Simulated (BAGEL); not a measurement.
**SiHCl3O (SMILES O[Si](Cl)(Cl)Cl) at B3LYP/def2-SVP (density fitting with qzvpp-jkfit)**

Aim: the energy change on altering one bond length of SiHCl3O at B3LYP/def2-SVP (density fitting with qzvpp-jkfit), from 2 runs. 

Program for the calculation: BAGEL 1.2.2.

1 further run of the same task is left out (set aside as unsound or not needed).

**1. Starting point**

SiHCl3O: 6 atoms, total charge 0, spin state singlet. As SMILES, `O[Si](Cl)(Cl)Cl`. The shape is that of a PBE0-D4/def2-TZVP optimisation.

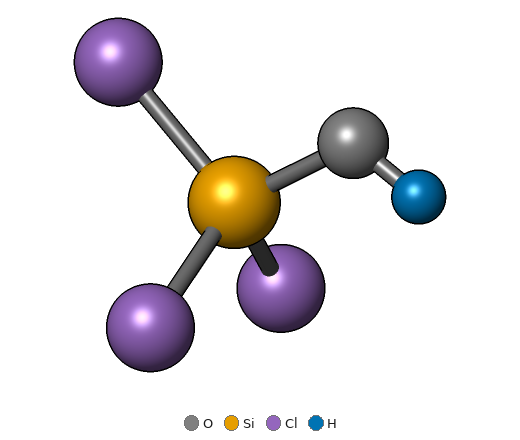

Viewed from a chosen angle; oxygen grey, silicon amber, chlorine purple, hydrogen blue.

**2. A single-point energy at B3LYP/def2-SVP (density fitting with qzvpp-jkfit)**

input.json reads:

```json
{ "bagel" : [

{
  "title" : "molecule",
  "basis" : "svp",
  "df_basis" : "qzvpp-jkfit",
  "angstrom" : true,
  "geometry" : [
    { "atom" : "O", "xyz" : [      -0.778500,       0.456100,       0.986200 ] },
    { "atom" : "Si", "xyz" : [       0.185900,       0.049000,      -0.245600 ] },
    { "atom" : "Cl", "xyz" : [       1.819700,      -0.969100,       0.401800 ] },
    { "atom" : "Cl", "xyz" : [      -0.787000,      -1.126700,      -1.586000 ] },
    { "atom" : "Cl", "xyz" : [       0.754300,       1.771600,      -1.126800 ] },
    { "atom" : "H", "xyz" : [      -1.152300,      -0.245000,       1.524300 ] }
  ]
},

{
  "title" : "ks",
  "xc_func" : "b3lyp"
},

{
  "title" : "print",
  "file" : "orbitals.molden",
  "orbitals" : true
}

]}
```

Command:

```bash
$ BAGEL_NUM_THREADS=1 BAGEL input.json > input.out
```

Log:

```text
* using 1 threads per process

  ===============================================================
  ===============================================================

  *** Geometry ***

  { "atom" : "O", "xyz" : [     -1.471152,      0.861904,      1.863648 ] },
  { "atom" : "Si", "xyz" : [      0.351300,      0.092597,     -0.464117 ] },
  { "atom" : "Cl", "xyz" : [      3.438735,     -1.831334,      0.759292 ] },
  { "atom" : "Cl", "xyz" : [     -1.487214,     -2.129154,     -2.997106 ] },
  { "atom" : "Cl", "xyz" : [      1.425420,      3.347839,     -2.129343 ] },
  { "atom" : "H", "xyz" : [     -2.177531,     -0.462983,      2.880510 ] },

  Number of auxiliary basis functions:      607

  Since a DF basis is specified, we compute 2- and 3-index integrals:
    o Being stored without compression. Storage requirement is 0.040 GB

  Number of basis functions:       91
  Number of electrons      :       74

    * METHOD: MOLECULE                             0.38

  *** Kohn-Sham DFT ***

    * Removing 11887 points whose weight is below 1.00e-10
    * Grid points: 77549

  === Nuclear Repulsion ===
   449.8841242048

       - DIIS with orbital gradients will be used.

  === KS iteration (b3lyp / svp) ===
      0      -1712.10344064          0.11253863           0.50
      1      -1669.22727799          0.16279360           0.47
      2      -1709.47829466          0.10245948           0.47
      3      -1732.20737216          0.10111807           0.46
      4      -1744.32544341          0.03912666           0.47
      5      -1738.53117281          0.05956591           0.46
      6      -1745.11414646          0.02514886           0.47
      7      -1745.45505549          0.01296822           0.47
      8      -1745.54623129          0.00705972           0.47
      9      -1745.58133005          0.00198965           0.46
     10      -1745.58513854          0.00088989           0.46
     11      -1745.58594577          0.00020699           0.47
     12      -1745.58597060          0.00003260           0.47
     13      -1745.58597127          0.00001165           0.47
     14      -1745.58597135          0.00000498           0.46
     15      -1745.58597137          0.00000179           0.46
     16      -1745.58597137          0.00000064           0.46
     17      -1745.58597137          0.00000021           0.47
     18      -1745.58597137          0.00000017           0.46
     19      -1745.58597137          0.00000001           0.46
     20      -1745.58597137          0.00000001           0.47
    * SCF iteration converged.

    * Permanent dipole moment:
           (    0.344506,     0.386655,    -0.477898) a.u.

    * METHOD: KS                                  10.17

    * METHOD: PRINT                                0.02

  ===============================================================
```

Run time: 11 s. Hardware: 1 thread of Arm Neoverse V1, shared host; peak memory 0.41 GiB.

**3. The distorted shape**

calc.json reads:

```json
{ "bagel": [

{
  "title": "molecule",
  "basis": "svp",
  "df_basis": "qzvpp-jkfit",
  "angstrom": true,
  "geometry": [
    { "atom": "O", "xyz": [      -1.935757,       0.944610,       2.464331 ] },
    { "atom": "Si", "xyz": [       0.185900,       0.049000,      -0.245600 ] },
    { "atom": "Cl", "xyz": [       1.819700,      -0.969100,       0.401800 ] },
    { "atom": "Cl", "xyz": [      -0.787000,      -1.126700,      -1.586000 ] },
    { "atom": "Cl", "xyz": [       0.754300,       1.771600,      -1.126800 ] },
    { "atom": "H", "xyz": [      -2.309557,       0.243510,       3.002431 ] }
  ]
},

{
  "title": "ks",
  "xc_func": "b3lyp"
},

{
  "title": "print",
  "file": "orbitals.molden",
  "orbitals": true
}

]}
```

Command:

```bash
$ BAGEL_NUM_THREADS=1 BAGEL calc.json > calc.out
```

Log:

```text
* using 1 threads per process

  ===============================================================
  ===============================================================

  *** Geometry ***

  { "atom" : "O", "xyz" : [     -3.658051,      1.785054,      4.656911 ] },
  { "atom" : "Si", "xyz" : [      0.351300,      0.092597,     -0.464117 ] },
  { "atom" : "Cl", "xyz" : [      3.438735,     -1.831334,      0.759292 ] },
  { "atom" : "Cl", "xyz" : [     -1.487214,     -2.129154,     -2.997106 ] },
  { "atom" : "Cl", "xyz" : [      1.425420,      3.347839,     -2.129343 ] },
  { "atom" : "H", "xyz" : [     -4.364430,      0.460167,      5.673772 ] },

  Number of auxiliary basis functions:      607

  Since a DF basis is specified, we compute 2- and 3-index integrals:
    o Being stored without compression. Storage requirement is 0.040 GB

  Number of basis functions:       91
  Number of electrons      :       74

    * METHOD: MOLECULE                             0.37

  *** Kohn-Sham DFT ***

    * Removing 9973 points whose weight is below 1.00e-10
    * Grid points: 79463

  === Nuclear Repulsion ===
   399.9422898117

       - DIIS with orbital gradients will be used.

  === KS iteration (b3lyp / svp) ===
      0      -1699.56217414          0.09567022           0.50
      1      -1475.84689615          0.10110579           0.48
      2      -1642.67463044          0.09839024           0.48
      3      -1721.56761217          0.04154214           0.46
      4      -1717.68728552          0.07909482           0.48
      5      -1740.37564406          0.04635357           0.49
      6      -1744.17568951          0.03627508           0.48
      7      -1739.32182138          0.05317399           0.46
      8      -1735.50239784          0.06630516           0.47
      9      -1723.32792821          0.04502766           0.48
     10      -1738.28109236          0.06406754           0.48
     11      -1739.79097855          0.05160485           0.48
     12      -1733.72323236          0.06769732           0.47
     13      -1732.54906764          0.07565315           0.47
     14      -1727.20997142          0.08933020           0.48
     15      -1720.71921686          0.06242479           0.48
     16      -1741.23521093          0.04290785           0.48
     17      -1738.83102609          0.05182384           0.47
     18      -1744.20690478          0.03629865           0.47
     19      -1744.46618588          0.03103836           0.48
     20      -1744.53603661          0.02989690           0.48
     21      -1740.53626158          0.04811219           0.48
     22      -1745.05076927          0.01578551           0.48
     23      -1745.15373644          0.01415835           0.48
     24      -1745.35219952          0.00277907           0.48
     25      -1745.28648461          0.00863207           0.49
     26      -1745.34088425          0.00445935           0.49
     27      -1745.34036648          0.00451220           0.48
     28      -1745.35513639          0.00205156           0.48
     29      -1745.35905666          0.00019520           0.49
     30      -1745.35908660          0.00004850           0.49
     31      -1745.35908832          0.00002035           0.49
     32      -1745.35908868          0.00001035           0.49
     33      -1745.35908878          0.00000267           0.49
     34      -1745.35908878          0.00000379           0.49
     35      -1745.35908879          0.00000049           0.49
     36      -1745.35908880          0.00000042           0.49
     37      -1745.35908880          0.00000030           0.49
     38      -1745.35908880          0.00000060           0.49
     39      -1745.35908880          0.00000021           0.49
     40      -1745.35908880          0.00000016           0.49
     41      -1745.35908880          0.00000008           0.50
     42      -1745.35908880          0.00000006           0.49
     43      -1745.35908880          0.00000003           0.50
     44      -1745.35908880          0.00000004           0.49
     45      -1745.35908880          0.00000003           0.49
     46      -1745.35908880          0.00000001           0.49
     47      -1745.35908880          0.00000001           0.49
    * SCF iteration converged.

    * Permanent dipole moment:
           (   -0.621082,     0.712185,     0.761600) a.u.

    * METHOD: KS                                  23.54

    * METHOD: PRINT                                0.02

  ===============================================================
```

Run time: 24 s. Hardware: 1 thread of Arm Neoverse V1, shared host; peak memory 0.41 GiB.

**4. What came out**

Level: B3LYP/def2-SVP (density fitting with qzvpp-jkfit).

| quantity | value |
| --- | --- |
| first shape: total energy | -1745.58597 Eh |
| first shape: dipole moment | 1.79 D |
| first shape: HOMO energy | -8.78 eV |
| first shape: LUMO energy | 0.21 eV |
| first shape: HOMO–LUMO gap | 8.98 eV |
| distorted shape: total energy | -1745.35909 Eh |
| distorted shape: dipole moment | 3.08 D |
| distorted shape: HOMO energy | -6.63 eV |
| distorted shape: LUMO energy | -4.91 eV |
| distorted shape: HOMO–LUMO gap | 1.72 eV |
| energy change with the O1–Si2 bond stretched from 1.617 to 3.556 Å | 6.174 eV |

What this shows: One bond (distorted shape) is far stretched, which a spin-restricted single reference describes badly; a broken-symmetry solution may lie lower. With the O1–Si2 bond stretched from 1.617 to 3.556 Å the energy rises by 6.17 eV (142 kcal/mol). The first shape isn't relaxed at this level, so the change isn't measured from a minimum. A restricted reference can't describe the breaking bond well at this length.
